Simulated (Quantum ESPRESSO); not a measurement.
## MnSi: orders under a distortion at fixed volume

Wanted: the trend of the moments of MnSi with a distortion at fixed volume.

Method: PBE; plane waves with GBRV 1.5 PBE potentials, no spin-orbit coupling, in Quantum ESPRESSO 7.5.

## 1. The starting structure

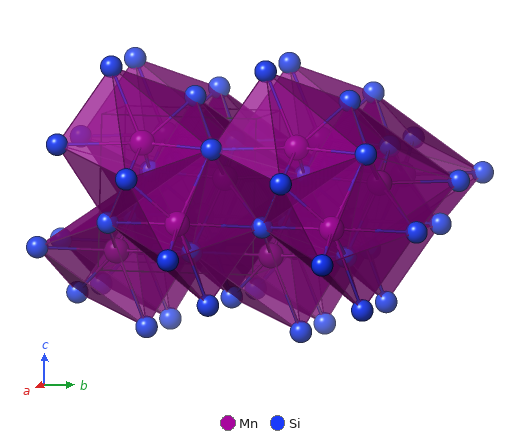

The starting structure, seen slightly off an axis (manganese purple, silicon blue). 2×2×1 cells are drawn. Some periodic images of atoms are drawn too.

The lattice constants were typed from memory of published values and not checked against a source.

## 2. Factor along z 0.92, ferro ++++

Lengths along Cartesian z scale by the factor and those normal to it by its inverse root. Atoms keep their fractional places. Seeded atoms are those given a starting moment.

File pw.in:

```
&CONTROL
  calculation = 'scf'
  prefix = 'pwscf'
  outdir = './tmp'
  pseudo_dir = './pseudo'
  disk_io = 'nowf'
  tprnfor = .true.
  tstress = .true.
/
&SYSTEM
  ibrav = 0
  celldm(1) = 8
  nat = 8
  ntyp = 2
  ecutwfc = 40
  ecutrho = 280
  nbnd = 57
  occupations = 'smearing'
  smearing = 'fd'
  degauss = 0.00367493
  nspin = 2
  starting_magnetization(1) = 0.2333
  starting_magnetization(2) = 0
/
&ELECTRONS
  conv_thr = 1.6d-08
  electron_maxstep = 150
  mixing_beta = 0.3
/
ATOMIC_SPECIES
Mn     54.9380 mn_pbe_v1.5.uspp.F.UPF
Si     28.0850 si_pbe_v1.uspp.F.UPF
CELL_PARAMETERS alat
   1.1225075925537    0.0000000000000    0.0000000000000
   0.0000000000000    1.1225075925537    0.0000000000000
   0.0000000000000    0.0000000000000    0.9905377427451
ATOMIC_POSITIONS crystal
Mn      0.1370000000    0.1370000000    0.1370000000
Mn      0.6370000000    0.3630000000    0.8630000000
Mn      0.8630000000    0.6370000000    0.3630000000
Mn      0.3630000000    0.8630000000    0.6370000000
Si      0.8450000000    0.8450000000    0.8450000000
Si      0.3450000000    0.6550000000    0.1550000000
Si      0.1550000000    0.3450000000    0.6550000000
Si      0.6550000000    0.1550000000    0.3450000000
K_POINTS automatic
6 6 6 0 0 0
```

Command:

```console
OMP_NUM_THREADS=1 mpirun -n 4 pw.x -nk 4 -in pw.in > pw.out
```

Output:

```text
Program PWSCF v.7.5 starts

     Message from routine setup:
     using ibrav=0 with symmetry is DISCOURAGED, use correct ibrav instead

     K-points division:     npool     =       4
     Subspace diagonalization in iterative solution of the eigenvalue problem:

     bravais-lattice index     =            0
     lattice parameter (alat)  =       8.0000  a.u.
     unit-cell volume          =     639.0275 (a.u.)^3
     number of atoms/cell      =            8
     number of atomic types    =            2
     number of electrons       =        76.00
     number of Kohn-Sham states=           57
     kinetic-energy cutoff     =      40.0000  Ry
     charge density cutoff     =     280.0000  Ry
     scf convergence threshold =      1.6E-08
     mixing beta               =       0.3000
     number of iterations used =            8  plain     mixing
     Exchange-correlation= SLA  PW   PBE  PBE
                           (   1   4   3   4   0   0   0)

     celldm(1)=   8.000000  celldm(2)=   0.000000  celldm(3)=   0.000000
     celldm(4)=   0.000000  celldm(5)=   0.000000  celldm(6)=   0.000000

     crystal axes: (cart. coord. in units of alat)
               a(1) = (   1.122508   0.000000   0.000000 )
               a(2) = (   0.000000   1.122508   0.000000 )
               a(3) = (   0.000000   0.000000   0.990538 )

     reciprocal axes: (cart. coord. in units 2 pi/alat)
               b(1) = (  0.890863  0.000000  0.000000 )
               b(2) = (  0.000000  0.890863  0.000000 )
               b(3) = (  0.000000  0.000000  1.009553 )

     PseudoPot. # 1 for Mn read from file:
     mn_pbe_v1.5.uspp.F.UPF
     Pseudo is Ultrasoft + core correction, Zval = 15.0

     PseudoPot. # 2 for Si read from file:
     si_pbe_v1.uspp.F.UPF
     Pseudo is Ultrasoft + core correction, Zval =  4.0

     atomic species   valence    mass     pseudopotential
     Mn               15.00    54.93800     Mn( 1.00)
     Si                4.00    28.08500     Si( 1.00)

     Starting magnetic structure
     atomic species   magnetization
     Mn              0.233
     Si              0.000

      4 Sym. Ops. (no inversion) found ( 3 have fractional translation)

   Cartesian axes

     site n.     atom                  positions (alat units)
         1        Mn     tau(   1) = (   0.1537835   0.1537835   0.1357037  )
         2        Mn     tau(   2) = (   0.7150373   0.4074703   0.8548341  )
         3        Mn     tau(   3) = (   0.9687241   0.7150373   0.3595652  )
         4        Mn     tau(   4) = (   0.4074703   0.9687241   0.6309725  )
         5        Si     tau(   5) = (   0.9485189   0.9485189   0.8370044  )
         6        Si     tau(   6) = (   0.3872651   0.7352425   0.1535334  )
         7        Si     tau(   7) = (   0.1739887   0.3872651   0.6488022  )
         8        Si     tau(   8) = (   0.7352425   0.1739887   0.3417355  )

     number of k points=    64  Fermi-Dirac smearing, width (Ry)=  0.0037
                       cart. coord. in units 2pi/alat
        k(    1) = (   0.0000000   0.0000000   0.0000000), wk =   0.0046296
        k(    2) = (   0.0000000   0.0000000   0.1682588), wk =   0.0092593
        k(    3) = (   0.0000000   0.0000000   0.3365175), wk =   0.0092593
        k(    4) = (   0.0000000   0.0000000  -0.5047763), wk =   0.0046296
        k(    5) = (   0.0000000   0.1484771   0.0000000), wk =   0.0092593
        [... 59 further k-points ...]

     Dense  grid:    50527 G-vectors     FFT dimensions: (  48,  48,  48)

     Smooth grid:    21871 G-vectors     FFT dimensions: (  40,  40,  32)

     Check: negative core charge=   -0.000039
     Generating pointlists ...
     new r_m :   0.2194 (alat units)  1.7551 (a.u.) for type    1
     new r_m :   0.2194 (alat units)  1.7551 (a.u.) for type    2

     Initial potential from superposition of free atoms

     starting charge      73.9970, renormalised to      76.0000
     Starting wfcs are   68 randomized atomic wfcs

     Self-consistent Calculation

     iteration #  1     ecut=    40.00 Ry     beta= 0.30
     Davidson diagonalization with overlap
     ethr =  1.00E-02,  avg # of iterations =  4.6

     total energy              =    -881.23713722 Ry
     estimated scf accuracy    <       7.54794254 Ry

     total magnetization       =     6.19 Bohr mag/cell
     absolute magnetization    =     7.44 Bohr mag/cell

     iteration #  2     ecut=    40.00 Ry     beta= 0.30
     Davidson diagonalization with overlap
     ethr =  9.93E-03,  avg # of iterations =  2.3

     total energy              =    -882.83593262 Ry
     estimated scf accuracy    <       4.03430738 Ry

     total magnetization       =     7.73 Bohr mag/cell
     absolute magnetization    =     9.04 Bohr mag/cell

     [... further iterations left out ...]

     iteration # 20     ecut=    40.00 Ry     beta= 0.30
     Davidson diagonalization with overlap
     ethr =  1.45E-09,  avg # of iterations =  1.5

     total energy              =    -883.42308973 Ry
     estimated scf accuracy    <       0.00000008 Ry

     total magnetization       =     3.70 Bohr mag/cell
     absolute magnetization    =     4.36 Bohr mag/cell

     iteration # 21     ecut=    40.00 Ry     beta= 0.30
     Davidson diagonalization with overlap
     ethr =  1.03E-10,  avg # of iterations =  3.0

     Magnetic moment per site  (integrated on atomic sphere of radius R)
     atom   1 (R=0.219)  charge= 12.8698  magn=  0.9381
     atom   2 (R=0.219)  charge= 12.8698  magn=  0.9381
     atom   3 (R=0.219)  charge= 12.8698  magn=  0.9381
     atom   4 (R=0.219)  charge= 12.8698  magn=  0.9381
     atom   5 (R=0.219)  charge=  1.6443  magn= -0.0394
     atom   6 (R=0.219)  charge=  1.6443  magn= -0.0394
     atom   7 (R=0.219)  charge=  1.6443  magn= -0.0394
     atom   8 (R=0.219)  charge=  1.6443  magn= -0.0394

     End of self-consistent calculation

     Number of k-points >= 100: set verbosity='high' to print the bands.

     the Fermi energy is    15.4722 ev

!    total energy              =    -883.42308985 Ry
     estimated scf accuracy    <          8.5E-09 Ry
     smearing contrib. (-TS)   =      -0.00364527 Ry
     internal energy E=F+TS    =    -883.41944458 Ry

     The total energy is F=E-TS. E is the sum of the following terms:
     one-electron contribution =    -463.95801989 Ry
     hartree contribution      =     272.94043099 Ry
     xc contribution           =    -124.10322445 Ry
     ewald contribution        =    -568.29863122 Ry

     total magnetization       =     3.70 Bohr mag/cell
     absolute magnetization    =     4.36 Bohr mag/cell

     convergence has been achieved in  21 iterations

     Forces acting on atoms (cartesian axes, Ry/au):

     atom    1 type  1   force =    -0.00228835   -0.02171864    0.01150383
     atom    2 type  1   force =    -0.00228835    0.02171864   -0.01150383
     atom    3 type  1   force =     0.00228835   -0.02171864   -0.01150383
     atom    4 type  1   force =     0.00228835    0.02171864    0.01150383
     atom    5 type  2   force =    -0.00327463    0.01051915    0.00686569
     atom    6 type  2   force =    -0.00327463   -0.01051915   -0.00686569
     atom    7 type  2   force =     0.00327463    0.01051915   -0.00686569
     atom    8 type  2   force =     0.00327463   -0.01051915    0.00686569

     Total force =     0.055778     Total SCF correction =     0.000062

     Computing stress (Cartesian axis) and pressure

          total   stress  (Ry/bohr**3)                   (kbar)     P=      -24.13
  -0.00104059   0.00000000   0.00000000         -153.08        0.00        0.00
   0.00000000  -0.00092408   0.00000000            0.00     -135.94        0.00
   0.00000000   0.00000000   0.00147262            0.00        0.00      216.63

=------------------------------------------------------------------------------=
   JOB DONE.
=------------------------------------------------------------------------------=
```

The job ended after 2.9 min (4 MPI ranks of Arm Neoverse V2, shared host; peak memory 0.74 GiB; 11 min of CPU time).

Spin moment in the atom's sphere by atom:

| atom | spin moment in the atom's sphere (μB) |
| --- | --- |
| Mn1 | 0.938 |
| Mn2 | 0.938 |
| Mn3 | 0.938 |
| Mn4 | 0.938 |
| Si5 | -0.039 |
| Si6 | -0.039 |
| Si7 | -0.039 |
| Si8 | -0.039 |

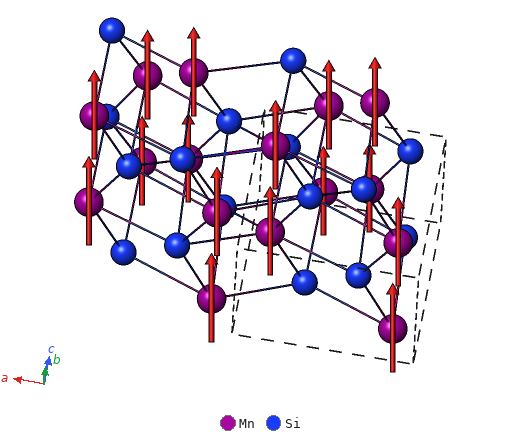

Spin moment in the atom's sphere as arrows, the longest 0.938 μB. Up and down stand for the sign. Arrows give size and sign along the axis of quantisation, drawn up and down the page. 2×2×1 cells are drawn.

Read from the output:

* smearing term TS: 0.04960 eV
* pressure: -2.413 GPa
* magnetization: 3.698 μB
* absolute magnetization: 4.357 μB
* final state: ferromagnetic

## 3. Factor along z 0.92, no spin polarisation

Changes to pw.in since step 2:

```diff
@@ -16,3 +16,3 @@
   ecutrho = 280
-  nbnd = 57
+  nbnd = 50
   occupations = 'smearing'
@@ -20,5 +20,2 @@
   degauss = 0.00367493
-  nspin = 2
-  starting_magnetization(1) = 0.2333
-  starting_magnetization(2) = 0
 /
```

Output:

```text
     [... lines left out ...]
Program PWSCF v.7.5 starts
     [... lines left out ...]
     number of atoms/cell      =            8
     [... lines left out ...]
     number of electrons       =        76.00
     number of Kohn-Sham states=           50
     kinetic-energy cutoff     =      40.0000  Ry
     charge density cutoff     =     280.0000  Ry
     scf convergence threshold =      1.6E-08
     [... lines left out ...]
      4 Sym. Ops. (no inversion) found ( 3 have fractional translation)
     [... lines left out ...]
     number of k points=    64  Fermi-Dirac smearing, width (Ry)=  0.0037
     [... lines left out ...]
     iteration # 13     ecut=    40.00 Ry     beta= 0.30
     [... lines left out ...]
     the Fermi energy is    15.3253 ev
!    total energy              =    -883.41160057 Ry
     estimated scf accuracy    <          4.5E-09 Ry
     smearing contrib. (-TS)   =      -0.00627172 Ry
     [... lines left out ...]
     convergence has been achieved in  13 iterations
     [... lines left out ...]
     Total force =     0.066600     Total SCF correction =     0.000079
     [... lines left out ...]
          total   stress  (Ry/bohr**3)                   (kbar)     P=      -47.79
     [... lines left out ...]
```

Run time: 52 s. Hardware: 4 MPI ranks; peak memory 0.55 GiB; 3.5 min of CPU time.

Read from the output:

| Property | Result |
| --- | --- |
| smearing term TS | 0.08533 eV |
| pressure | -4.779 GPa |
| final state | non-magnetic (no spin polarisation) |

## 4. Factor along z 1.08, ferro ++++

Changes to pw.in since step 3:

```diff
@@ -16,3 +16,3 @@
   ecutrho = 280
-  nbnd = 50
+  nbnd = 57
   occupations = 'smearing'
@@ -20,2 +20,5 @@
   degauss = 0.00367493
+  nspin = 2
+  starting_magnetization(1) = 0.2333
+  starting_magnetization(2) = 0
 /
@@ -30,5 +33,5 @@
 CELL_PARAMETERS alat
-   1.1225075925537    0.0000000000000    0.0000000000000
-   0.0000000000000    1.1225075925537    0.0000000000000
-   0.0000000000000    0.0000000000000    0.9905377427451
+   1.0360275949563    0.0000000000000    0.0000000000000
+   0.0000000000000    1.0360275949563    0.0000000000000
+   0.0000000000000    0.0000000000000    1.1628051762660
 ATOMIC_POSITIONS crystal
```

Output:

```text
     [... lines left out ...]
Program PWSCF v.7.5 starts
     [... lines left out ...]
     number of atoms/cell      =            8
     [... lines left out ...]
     number of electrons       =        76.00
     number of Kohn-Sham states=           57
     kinetic-energy cutoff     =      40.0000  Ry
     charge density cutoff     =     280.0000  Ry
     scf convergence threshold =      1.6E-08
     [... lines left out ...]
      4 Sym. Ops. (no inversion) found ( 3 have fractional translation)
     [... lines left out ...]
     number of k points=    64  Fermi-Dirac smearing, width (Ry)=  0.0037
     [... lines left out ...]
     iteration # 19     ecut=    40.00 Ry     beta= 0.30
     [... lines left out ...]
     Magnetic moment per site  (integrated on atomic sphere of radius R)
     atom   1 (R=0.225)  charge= 12.9986  magn=  0.9508
     atom   2 (R=0.225)  charge= 12.9986  magn=  0.9508
     atom   3 (R=0.225)  charge= 12.9986  magn=  0.9508
     atom   4 (R=0.225)  charge= 12.9986  magn=  0.9508
     atom   5 (R=0.225)  charge=  1.7614  magn= -0.0429
     atom   6 (R=0.225)  charge=  1.7614  magn= -0.0429
     atom   7 (R=0.225)  charge=  1.7614  magn= -0.0429
     atom   8 (R=0.225)  charge=  1.7614  magn= -0.0429
     [... lines left out ...]
     the Fermi energy is    15.4580 ev
!    total energy              =    -883.44025530 Ry
     estimated scf accuracy    <          6.7E-09 Ry
     smearing contrib. (-TS)   =      -0.00377546 Ry
     [... lines left out ...]
     total magnetization       =     3.70 Bohr mag/cell
     absolute magnetization    =     4.38 Bohr mag/cell
     convergence has been achieved in  19 iterations
     [... lines left out ...]
     Total force =     0.037586     Total SCF correction =     0.000108
     [... lines left out ...]
          total   stress  (Ry/bohr**3)                   (kbar)     P=      -30.86
     [... lines left out ...]
```

Wall time 2.7 min (4 MPI ranks); peak memory 0.75 GiB; 11 min of CPU time.

Numbers from this step:

| Item | Value |
| --- | --- |
| smearing term TS | 0.05137 eV |
| pressure | -3.086 GPa |
| magnetization | 3.699 μB |
| absolute magnetization | 4.375 μB |
| final state | ferromagnetic |
| largest moment | 0.9508 μB |

## 5. Trends

The runs not shown differ from these in the moved quantity alone.

States, by row:

| tetragonal | ferro ++++ | no spin polarisation |
| --- | --- | --- |
| 0.92 | ferromagnetic | non-magnetic |
| 0.95 | ferromagnetic | non-magnetic |
| 0.98 | ferromagnetic | non-magnetic |
| 1 | ferromagnetic | non-magnetic |
| 1.02 | ferromagnetic | non-magnetic |
| 1.05 | ferromagnetic | non-magnetic |
| 1.08 | ferromagnetic | non-magnetic |

Table of largest site moment, ferro ++++ by tetragonal:

| tetragonal (factor) | largest site moment, ferro ++++ (μB) |
| --- | --- |
| 0.9200 | 0.938 |
| 0.9500 | 0.995 |
| 0.9800 | 1.02 |
| 1.0000 | 1.02 |
| 1.0200 | 1.02 |
| 1.0500 | 0.998 |
| 1.0800 | 0.951 |

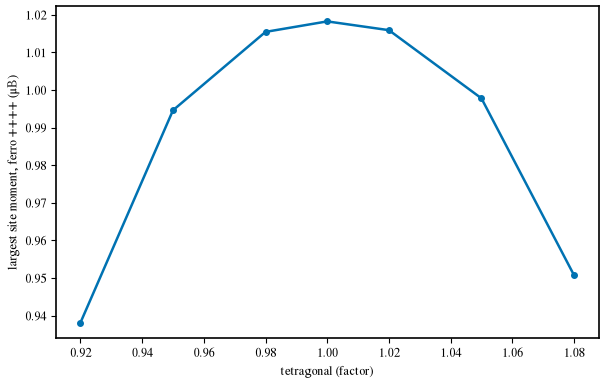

Largest site moment, ferro ++++, plotted against tetragonal.

Table of energy less that of the parallel start, no spin polarisation by tetragonal:

| tetragonal (factor) | energy less that of the parallel start, no spin polarisation (meV a seeded atom) |
| --- | --- |
| 0.9200 | 39.1 |
| 0.9500 | 51.7 |
| 0.9800 | 61.4 |
| 1.0000 | 63.6 |
| 1.0200 | 61.2 |
| 1.0500 | 48.6 |
| 1.0800 | 32.0 |

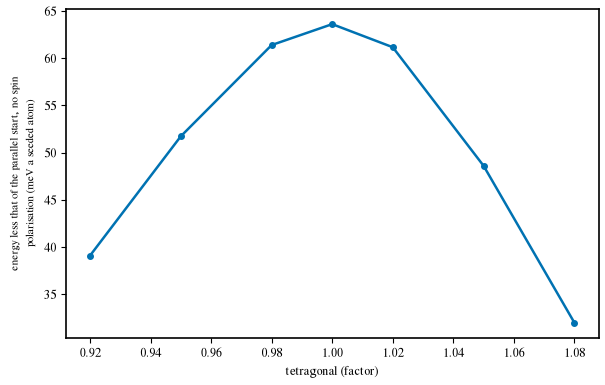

Energy less that of the parallel start, no spin polarisation against tetragonal.

The energy over the lowest by tetragonal; values in meV an atom:

| tetragonal (factor) | ferro ++++ | no spin polarisation |
| --- | --- | --- |
| 0.9200 | 110 | 129 |
| 0.9500 | 40.8 | 66.6 |
| 0.9800 | 6.18 | 36.9 |
| 1.0000 | 0 | 31.8 |
| 1.0200 | 5.75 | 36.3 |
| 1.0500 | 33.9 | 58.2 |
| 1.0800 | 80.4 | 96.4 |

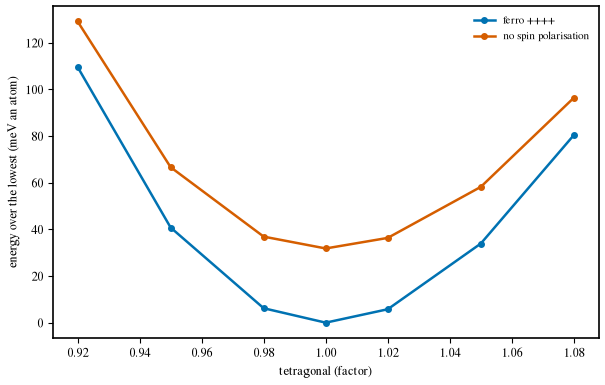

Energy over the lowest against tetragonal.

## 6. Summary of results

| Item | Value |
| --- | --- |
| moment, parallel start | 0.938 to 1.02 μB |
| states met from these starts | ferromagnetic |

The moment of the parallel start goes from 0.938 μB at 0.92 to 0.951 μB at 1.08, by way of 1.02 μB. The net moment of the cell goes from 3.70 to 3.70 μB. The radius of the spheres follows the nearest distance, so part of the change of the site moments is the spheres'. Only a parallel start was run beside the spinless one, so opposed or spiral orders, which may lie lower, are not probed.

[Logs and program files are shortened in this print: banners, set-up blocks, solver, clock and traceback lines can be left out without a mark of their own.]

[Logs are printed without paths, hosts, clocks, repeated set-up lines and the standing remarks that a program may print on its own settings, such as how far it seeks lower states.]

[Hosts, paths, dates, database ids (printed as entryN), source tags and the programs' standing remarks are cut or masked in the printed files.]

[Where a cell is said to come from a database of computed structures, the database is the Materials Project.]
